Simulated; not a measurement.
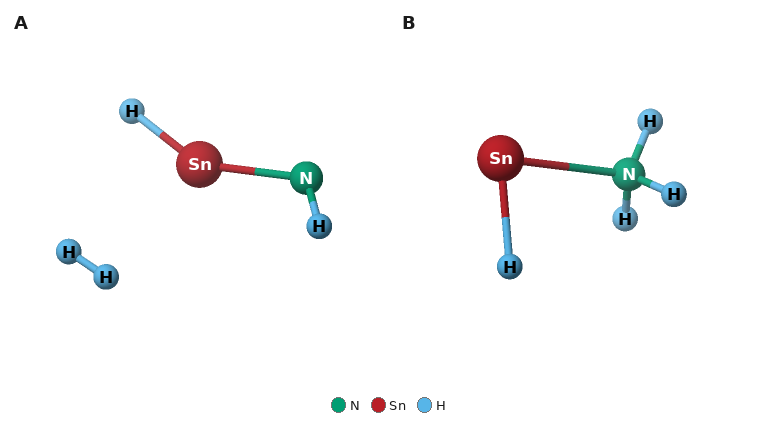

2 stationary structures of one formula. Charge +1, singlet. Geometries: PBE-D4/def2-SVP. Electronic energies: PBE-D4/def2-SVP, without zero-point energy. No frequency run is at hand to confirm each as a minimum.

**Rank them by energy, lowest first.**

B is lowest; A lies 4.568 eV above it.

Of two timed runs behind this (inputs of 6 atoms), the shorter needed 9.5 s of wall time and the longer 14 s, on 2 threads of Arm Neoverse V2. The hosts were shared, and the program was a development build.
